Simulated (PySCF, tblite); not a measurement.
# C₃H₂F₄: bond homolysis, part 3 of 3

tblite 0.8.0 and PySCF 2.14.0. Atoms count from 0. The steps go on from the part before.

## 20. Optimising the geometry at PBE0-D3(BJ)/def2-SVP

This step treats C3HF4 radical, labelled `[CH]=C(F)C(F)(F)F` (the label fixes atoms and charge, not where charge and spin sit).

The job: settings as JSON, then the geometry in Å.

```
{"job": {"xc": "PBE0", "basis": "def2-SVP", "d3": "d3bj", "grid": 1, "kind": "geom"}, "charge": 0, "multiplicity": 2}
C      1.349063    -0.382652     0.120002
C      0.322453     0.329376     0.427526
F      0.293306     1.309965     1.376480
C     -1.049464     0.193067    -0.226861
F     -1.989036    -0.135355     0.663851
F     -1.433347     1.332517    -0.808346
F     -1.046070    -0.753266    -1.168088
H      2.370384    -0.610496     0.281333
```

What it wrote:

```text
step   0  E = -513.27947703  max force = 0.033552
step   1  E = -513.28063842  max force = 0.016854
step   2  E = -513.28145334  max force = 0.006340
step   3  E = -513.28183498  max force = 0.001889
step   4  E = -513.28189751  max force = 0.000721
step   5  E = -513.28193571  max force = 0.000562
step   6  E = -513.28195658  max force = 0.000520
step   7  E = -513.28197653  max force = 0.000430
step   8  E = -513.28198802  max force = 0.000983
step   9  E = -513.28199879  max force = 0.000974
step  10  E = -513.28200534  max force = 0.000796
step  11  E = -513.28202217  max force = 0.000428
step  12  E = -513.28203967  max force = 0.000787
step  13  E = -513.28204150  max force = 0.000859
step  14  E = -513.28204348  max force = 0.000491
step  15  E = -513.28204498  max force = 0.000156
optimisation converged
```

It took 91 s on 1 thread of Arm Neoverse V1, shared host.

Step by step:

```csv
step,energy from step 0 (eV),largest force component (eV/Å)
0,0.0000,1.7253
1,-0.0316,0.8667
2,-0.0538,0.3260
3,-0.0642,0.0971
4,-0.0659,0.0371
5,-0.0669,0.0289
6,-0.0675,0.0267
7,-0.0680,0.0221
8,-0.0683,0.0505
9,-0.0686,0.0501
10,-0.0688,0.0409
11,-0.0693,0.0220
12,-0.0697,0.0405
13,-0.0698,0.0442
14,-0.0698,0.0252
15,-0.0699,0.0080
```

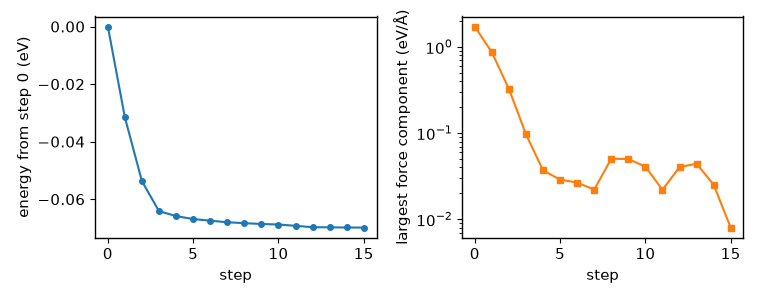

Energy and force, step by step.

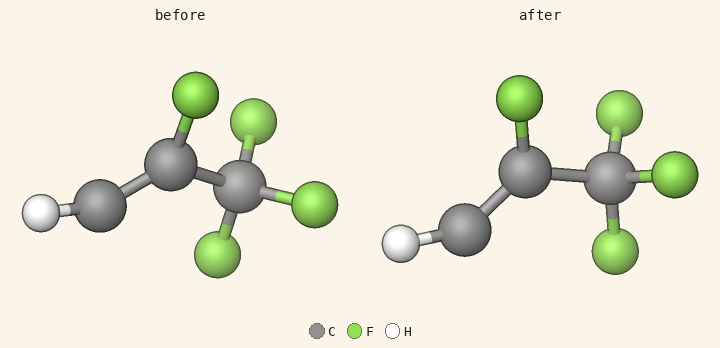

The geometry before (left) and after (right).

Distances of close pairs at the start and the end, largest changes first:

```csv
bond,before (Å),after (Å),change (Å)
C1–F2,1.365,1.334,-0.031
C0–H7,1.059,1.086,+0.027
C0–C1,1.287,1.312,+0.025
C1–C3,1.526,1.509,-0.017
C3–F6,1.335,1.326,-0.008
C3–F4,1.336,1.332,-0.004
C3–F5,1.336,1.332,-0.004
```

The final coordinates are the input of the step that follows.

```csv
at the end point,value
point group (found at 0.08 Å tolerance),Cs
"rotational constants (GHz, main isotopes)","3.834, 2.520, 2.066"
dipole moment (D),1.98
⟨S²⟩,0.766
```

## 21. Single point (C₃HF₄ radical): M06-2X/def2-TZVP

Geometry: PBE0-D3(BJ)/def2-SVP.

The job: settings as JSON, then the geometry in Å.

```
{"job": {"kind": "sp", "xc": "M06-2X", "basis": "def2-TZVP", "grid": 3}, "charge": 0, "multiplicity": 2}
C      1.191368    -0.646470    -0.231705
C      0.344258     0.145345     0.381067
F      0.610704     0.795050     1.515102
C     -1.054298     0.436589    -0.104470
F     -1.952273     0.060245     0.803958
F     -1.215145     1.742117    -0.311965
F     -1.305845    -0.206282    -1.237020
H      2.198448    -1.043685    -0.150868
```

What it wrote:

```text
coarse grid: 39216 points
cycle   1  E = -514.0444765644  dE =  1.359e+00  |g| = 6.974e-01  |ddm| = 1.793e+00
cycle   2  E = -513.9925775858  dE =  5.190e-02  |g| = 8.746e-01  |ddm| = 8.058e-01
cycle   3  E = -514.2197756608  dE = -2.272e-01  |g| = 5.141e-02  |ddm| = 3.788e-01
cycle   4  E = -514.2210166808  dE = -1.241e-03  |g| = 2.857e-02  |ddm| = 5.259e-02
cycle   5  E = -514.2214984905  dE = -4.818e-04  |g| = 1.164e-02  |ddm| = 2.801e-02
cycle   6  E = -514.2216307355  dE = -1.322e-04  |g| = 5.134e-03  |ddm| = 1.367e-02
cycle   7  E = -514.2216878950  dE = -5.716e-05  |g| = 2.856e-03  |ddm| = 1.060e-02
cycle   8  E = -514.2217074268  dE = -1.953e-05  |g| = 1.617e-03  |ddm| = 5.967e-03
cycle   9  E = -514.2217142404  dE = -6.814e-06  |g| = 7.026e-04  |ddm| = 4.001e-03
final grid: 109216 points
cycle  10  E = -514.2223728932  dE = -1.110e-05  |g| = 1.762e-03  |ddm| = 1.491e-02
cycle  11  E = -514.2223731760  dE = -2.828e-07  |g| = 1.763e-03  |ddm| = 2.308e-03
cycle  12  E = -514.2223740943  dE = -9.183e-07  |g| = 2.738e-04  |ddm| = 9.835e-04
cycle  13  E = -514.2223741845  dE = -9.029e-08  |g| = 1.518e-04  |ddm| = 3.620e-04
cycle  14  E = -514.2223742259  dE = -4.133e-08  |g| = 7.876e-05  |ddm| = 2.475e-04
cycle  15  E = -514.2223742460  dE = -2.010e-08  |g| = 4.866e-05  |ddm| = 2.090e-04
cycle  16  E = -514.2223742520  dE = -6.046e-09  |g| = 1.581e-05  |ddm| = 1.377e-04
converged SCF energy = -514.2223742520
```

It took 52 s on 1 thread of Arm Neoverse V1, shared host; peak memory 0.9 GiB.

## 22. Relaxing the molecule with GFN2-xTB

This step treats C3H2F3 radical, labelled `C=[C]C(F)(F)F` (the label fixes atoms and charge, not where charge and spin sit).

The job: settings as JSON, then the geometry in Å.

```
{"job": {"kind": "relax", "xc": "GFN2-xTB", "basis": "xTB"}, "charge": 0, "multiplicity": 2}
C      1.362000    -0.508100     0.008100
C      0.307400     0.265600     0.341100
C     -1.047100     0.179600    -0.226500
F     -1.969300    -0.091100     0.685500
F     -1.409700     1.354100    -0.754700
F     -1.140400    -0.744900    -1.186500
H      1.225800    -1.247800    -0.776200
H      2.324600    -0.368600     0.507200
```

What it wrote:

```text
step      E/eV     max force
  0    -585.24494    3.630
  1    -585.31841    3.257
  2    -585.38782    0.491
  3    -585.39536    0.377
  4    -585.40495    0.325
  5    -585.40860    0.302
  6    -585.41451    0.177
  7    -585.41741    0.171
  8    -585.42178    0.296
  9    -585.42656    0.398
 10    -585.43230    0.397
 11    -585.43750    0.284
 12    -585.44189    0.188
 13    -585.44500    0.161
 14    -585.44712    0.137
 15    -585.44863    0.129
 16    -585.44979    0.094
 17    -585.45047    0.054
 18    -585.45072    0.038
 19    -585.45081    0.020
 20    -585.45084    0.012
 21    -585.45085    0.011
 22    -585.45086    0.009
```

The steps of the relaxation:

```csv
step,energy from step 0 (eV),largest force (eV/Å)
0,0.0000,3.6300
1,-0.0735,3.2573
2,-0.1429,0.4911
3,-0.1504,0.3769
4,-0.1600,0.3252
5,-0.1637,0.3019
6,-0.1696,0.1772
7,-0.1725,0.1710
8,-0.1768,0.2962
9,-0.1816,0.3975
10,-0.1874,0.3971
11,-0.1926,0.2837
12,-0.1969,0.1882
13,-0.2001,0.1614
14,-0.2022,0.1366
15,-0.2037,0.1292
16,-0.2048,0.0941
17,-0.2055,0.0544
18,-0.2058,0.0376
19,-0.2059,0.0198
20,-0.2059,0.0124
21,-0.2059,0.0111
22,-0.2059,0.0088
```

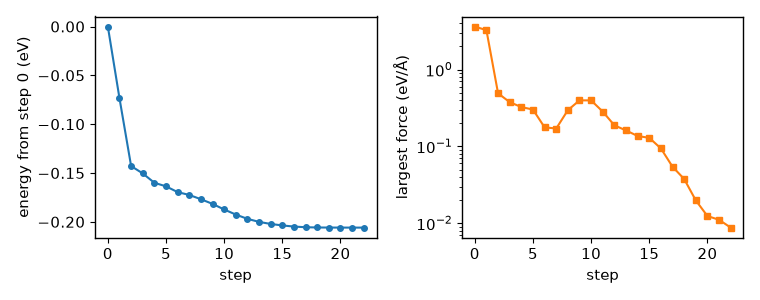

Energy and largest force along the relaxation.

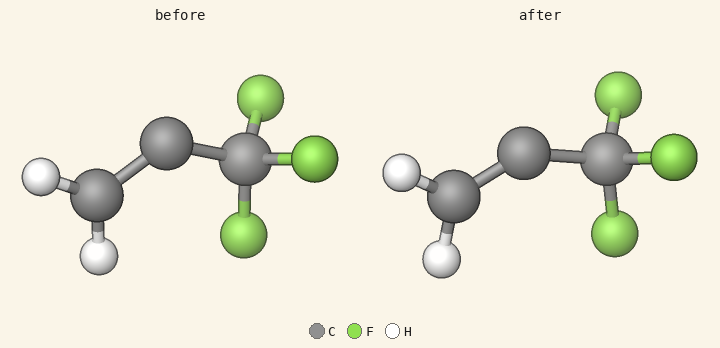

Before and after, at one scale.

Close pairs (by a distance rule), those that changed most:

```csv
bond,before (Å),after (Å),change (Å)
C0–C1,1.350,1.288,-0.061
C2–F5,1.336,1.362,+0.026
C2–F3,1.325,1.341,+0.016
C0–H7,1.093,1.080,-0.013
C1–C2,1.471,1.462,-0.009
C0–H6,1.087,1.092,+0.005
C2–F4,1.338,1.340,+0.003
```

The final coordinates are the input of the step that follows.

## 23. Infrared spectrum with GFN2-xTB

The job: settings as JSON, then the geometry in Å.

```
{"job": {"kind": "ir", "xc": "GFN2-xTB", "basis": "xTB"}, "charge": 0, "multiplicity": 2}
C      1.387315    -0.514632     0.006194
C      0.298595     0.136394     0.230580
C     -1.086674     0.199432    -0.234056
F     -1.969247    -0.066732     0.739183
F     -1.407796     1.400054    -0.736285
F     -1.344257    -0.698624    -1.224960
H      1.480969    -1.308926    -0.737250
H      2.294413    -0.308105     0.554522
```

What it wrote:

```text
mode    cm-1     km/mol
  1      47.1      3.37
  2     155.1      5.14
  3     287.9      3.51
  4     379.3      2.70
  5     423.3      9.13
  6     499.3     18.44
  7     537.7     26.94
  8     589.0      1.99
  9     766.4      0.51
 10     886.5     20.80
 11     917.9    165.40
 12     957.9    167.21
 13    1048.5    366.80
 14    1139.4    271.37
 15    1322.1     50.39
 16    1826.5      0.07
 17    2879.2      0.76
 18    3058.5      0.78
ZPE 105.998  H(298)-E 124.892  G(298)-E 25.737 kJ/mol  S 332.57 J/(mol K)
```

The strongest bands and the atoms that carry them (share of the mass-weighted mode):

```csv
cm⁻¹,km/mol,atoms
499,18.4,"F5 34 %, F4 17 %, F3 17 %, C0 11 %"
538,26.9,"C1 27 %, F4 19 %, F3 19 %, F5 15 %"
886,20.8,"H7 47 %, H6 28 %, C0 22 %"
918,165.4,"C2 31 %, H6 19 %, H7 16 %, F5 15 %"
958,167.2,"C2 45 %, C1 16 %, H6 13 %"
1048,366.8,"C2 73 %, F4 12 %, F3 12 %"
1139,271.4,C2 74 %
1322,50.4,"H7 49 %, H6 41 %"
```

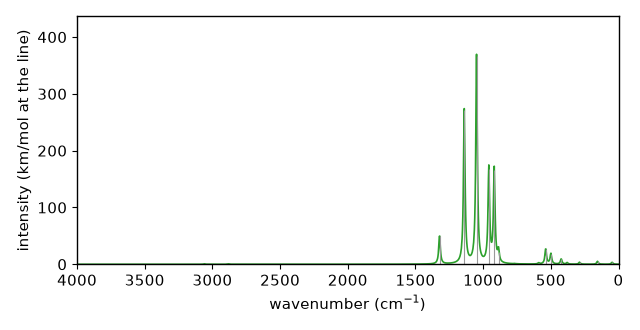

The infrared spectrum from these modes, unscaled. Lines are broadened to a width of 14 cm⁻¹ (Lorentzian).

## 24. Optimising the geometry at PBE0-D3(BJ)/def2-SVP

This step treats C₃H₂F₃ radical, labelled `C=[C]C(F)(F)F` (the label fixes atoms and charge, not where charge and spin sit).

Settings changed since step 23:

```diff
@@ -1,2 +1,2 @@
-{"job": {"kind": "ir", "xc": "GFN2-xTB", "basis": "xTB"}, "charge": 0, "multiplicity": 2}
+{"job": {"xc": "PBE0", "basis": "def2-SVP", "d3": "d3bj", "grid": 1, "kind": "geom"}, "charge": 0, "multiplicity": 2}
 C      1.387315    -0.514632     0.006194
```

What it wrote:

```text
step   0  E = -414.22028115  max force = 0.027182
step   1  E = -414.22163039  max force = 0.016330
step   2  E = -414.22220408  max force = 0.004523
step   3  E = -414.22241115  max force = 0.001976
step   4  E = -414.22243535  max force = 0.000413
step   5  E = -414.22243724  max force = 0.000195
optimisation converged
```

It took 27 s on 1 thread of Arm Neoverse V1, shared host.

Along the way:

```csv
step,energy from step 0 (eV),largest force component (eV/Å)
0,0.0000,1.3978
1,-0.0367,0.8397
2,-0.0523,0.2326
3,-0.0580,0.1016
4,-0.0586,0.0212
5,-0.0587,0.0100
```

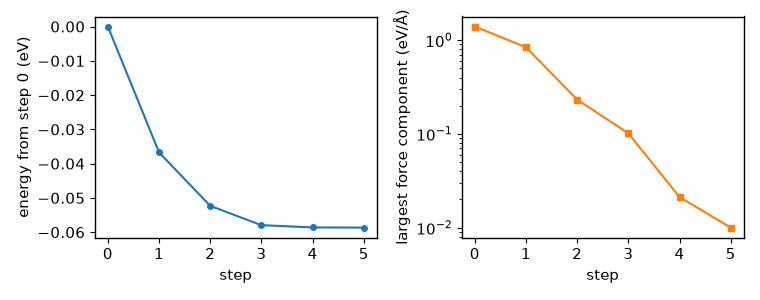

Energy and force, step by step.

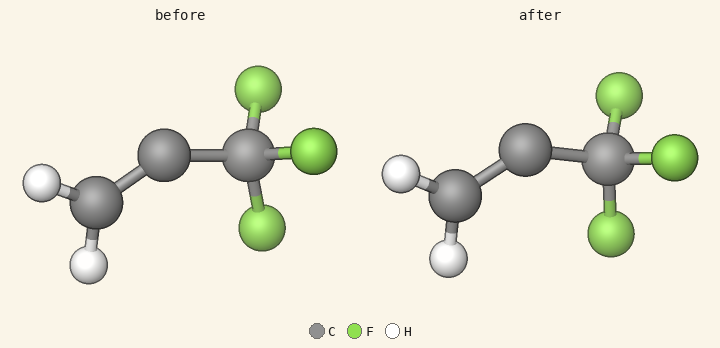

The geometry before (left) and after (right).

Close pairs (by a distance rule), those that changed most:

```csv
bond,before (Å),after (Å),change (Å)
C0–C1,1.288,1.310,+0.022
C2–F5,1.362,1.340,-0.022
C1–C2,1.462,1.479,+0.017
C0–H7,1.080,1.095,+0.016
C0–H6,1.092,1.100,+0.008
C2–F3,1.341,1.333,-0.008
C2–F4,1.340,1.333,-0.007
```

The next job starts from the end point, and lists it.

```csv
at the end point,value
point group (found at 0.08 Å tolerance),Cs
"rotational constants (GHz, main isotopes)","5.669, 2.872, 2.855"
dipole moment (D),2.16
⟨S²⟩,0.766
```

## 25. Single point (C₃H₂F₃ radical, C=[C]C(F)(F)F): M06-2X/def2-TZVP

Geometry: PBE0-D3(BJ)/def2-SVP.

The job: settings as JSON, then the geometry in Å.

```
{"job": {"kind": "sp", "xc": "M06-2X", "basis": "def2-TZVP", "grid": 3}, "charge": 0, "multiplicity": 2}
C      1.388378    -0.437244     0.083894
C      0.258743     0.197270     0.276095
C     -1.104504     0.144742    -0.295239
F     -2.010389    -0.152265     0.636234
F     -1.447879     1.312863    -0.837884
F     -1.187920    -0.788608    -1.253640
H      1.464854    -1.235168    -0.670076
H      2.291186    -0.202285     0.658105
```

What it wrote:

```text
coarse grid: 36384 points
cycle   1  E = -414.8254883211  dE =  1.081e+00  |g| = 6.391e-01  |ddm| = 1.680e+00
cycle   2  E = -414.7889674911  dE =  3.652e-02  |g| = 7.869e-01  |ddm| = 6.680e-01
cycle   3  E = -414.9757645459  dE = -1.868e-01  |g| = 5.560e-02  |ddm| = 3.316e-01
cycle   4  E = -414.9771786976  dE = -1.414e-03  |g| = 3.787e-02  |ddm| = 6.781e-02
cycle   5  E = -414.9780940448  dE = -9.153e-04  |g| = 1.219e-02  |ddm| = 3.159e-02
cycle   6  E = -414.9782720836  dE = -1.780e-04  |g| = 5.869e-03  |ddm| = 1.898e-02
cycle   7  E = -414.9783376120  dE = -6.553e-05  |g| = 2.196e-03  |ddm| = 1.320e-02
cycle   8  E = -414.9783514954  dE = -1.388e-05  |g| = 1.111e-03  |ddm| = 5.444e-03
cycle   9  E = -414.9783551843  dE = -3.689e-06  |g| = 6.725e-04  |ddm| = 2.725e-03
final grid: 104760 points
cycle  10  E = -414.9791210196  dE = -9.107e-06  |g| = 1.179e-03  |ddm| = 1.149e-02
cycle  11  E = -414.9791215183  dE = -4.987e-07  |g| = 8.908e-04  |ddm| = 1.592e-03
cycle  12  E = -414.9791217810  dE = -2.627e-07  |g| = 2.426e-04  |ddm| = 4.913e-04
cycle  13  E = -414.9791218583  dE = -7.726e-08  |g| = 1.439e-04  |ddm| = 3.352e-04
cycle  14  E = -414.9791218944  dE = -3.613e-08  |g| = 6.651e-05  |ddm| = 2.316e-04
cycle  15  E = -414.9791219113  dE = -1.688e-08  |g| = 3.984e-05  |ddm| = 2.127e-04
cycle  16  E = -414.9791219143  dE = -2.955e-09  |g| = 1.496e-05  |ddm| = 8.575e-05
converged SCF energy = -414.9791219143
```

Wall time 38 s (1 thread of Arm Neoverse V1, shared host).

## 26. Bond homolysis: M06-2X/def2-TZVP

This step combines the energies above: geometries from PBE0-D3(BJ)/def2-SVP, zero-point and thermal terms from GFN2-xTB.

The job: settings as JSON, then the geometry in Å.

```
{"job": {"kind": "bd", "cap": 6, "geom": {"xc": "PBE0", "basis": "def2-SVP", "d3": "d3bj", "grid": 1}, "level": {"xc": "M06-2X", "basis": "def2-TZVP", "grid": 3}}, "charge": 0, "multiplicity": 1}
C      1.345752    -0.501933     0.013365
C      0.318172     0.256908     0.364077
F      0.389372     1.190629     1.302791
C     -1.064590     0.187182    -0.229695
F     -1.966816    -0.105672     0.706120
F     -1.406496     1.357958    -0.766032
F     -1.129375    -0.743161    -1.177737
H      1.225400    -1.253665    -0.765178
H      2.313156    -0.377580     0.502139
```

Output (the driver's rows laid out field by field):

```text
homolysis bond by bond, M06-2X/def2-TZVP // PBE0-D3(BJ)/def2-SVP

row 1
  atoms                   1 3
  elements                C C
  length                  1.5065
  fragments               formula C2H2F, charge 0, multiplicity 2, smiles C=[C]F, kept yes, pieces 1, point_group Cs, largest_spin C 0.958; formula CF3, charge 0, multiplicity 2, smiles F[C](F)F, kept yes, pieces 1, point_group C3v, largest_spin C 0.805
  electronic              456.49
  zero_kelvin             440.4
  enthalpy                443.96
  free_energy             388.99

row 2
  atoms                   3 4
  elements                C F
  length                  1.3325
  fragments               formula C3H2F3, charge 0, multiplicity 2, smiles C=C(F)[C](F)F, kept yes, pieces 1, point_group Cs, largest_spin C 0.606; formula F, charge 0, multiplicity 2, smiles [F], kept yes, pieces 1
  electronic              505.08
  zero_kelvin             492.6
  enthalpy                497.13
  free_energy             452.54

row 3
  atoms                   0 7
  elements                C H
  length                  1.0889
  fragments               formula C3HF4, charge 0, multiplicity 2, smiles [CH]=C(F)C(F)(F)F, kept yes, pieces 1, point_group Cs, largest_spin C 1.084; formula H, charge 0, multiplicity 2, smiles [H], kept yes, pieces 1
  electronic              508.91
  zero_kelvin             472.76
  enthalpy                479.56
  free_energy             442.71

row 4
  atoms                   1 2
  elements                C F
  length                  1.3259
  fragments               formula C3H2F3, charge 0, multiplicity 2, smiles C=[C]C(F)(F)F, kept yes, pieces 1, point_group Cs, largest_spin C 1.019; formula F, charge 0, multiplicity 2, smiles [F], kept yes, pieces 1
  electronic              529.04
  zero_kelvin             512.54
  enthalpy                517.42
  free_energy             472.13
```

Wall time 6.1 min (1 thread of Arm Neoverse V1, shared host).

Some single points behind these values are not shown above.

Dissociation energies (kJ/mol, gas phase, 298 K for the thermal columns):

```csv
bond,fragments,electronic,enthalpy,free energy
C1–C3,C=[C]F + F[C](F)F,456.5,444.0,389.0
C3–F4,C=C(F)[C](F)F + [F],505.1,497.1,452.5
C0–H7,[CH]=C(F)C(F)(F)F + [H],508.9,479.6,442.7
C1–F2,C=[C]C(F)(F)F + [F],529.0,517.4,472.1
```

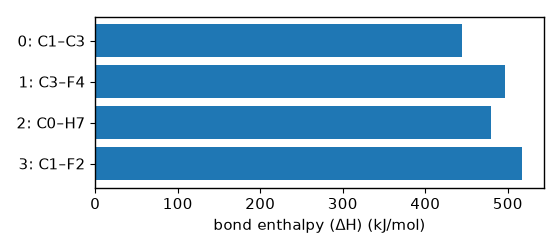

Dissociation energies, as enthalpies.

## 27. What came out

This closing draws on all 3 parts.

| quantity | value |
| --- | --- |
| strongest single infrared mode (GFN2-xTB) | 1068 cm⁻¹, 358 km/mol |
| zero-point energy (GFN2-xTB) | 29.3 kcal/mol |
| point group | Cs |
| rotational constants (main isotopes) | 3.73, 2.49, 2.01 GHz |
| bond enthalpy (ΔH), C1–C3 (M06-2X/def2-TZVP) | 444.0 kJ/mol |
| bond enthalpy (ΔH), C3–F4 (M06-2X/def2-TZVP) | 497.1 kJ/mol |
| bond enthalpy (ΔH), C0–H7 (M06-2X/def2-TZVP) | 479.6 kJ/mol |
| bond enthalpy (ΔH), C1–F2 (M06-2X/def2-TZVP) | 517.4 kJ/mol |

What this shows: No mode is imaginary among the 21: a minimum at this level. The strongest single mode, at 1068 cm⁻¹, moves mainly C3. GFN2-xTB is a fitted tight-binding method: band positions and strengths are rough. Its intensities can rank the bands wrongly. Over 9 steps the energy fell by 0.035 eV; of the close pairs, C0–H8 changed most, 1.075 to 1.091 Å (PBE0/def2-SVP). At M06-2X/def2-TZVP the bond enthalpy (ΔH) runs from 444.0 kJ/mol (C1–C3) to 517.4 kJ/mol (C1–F2).
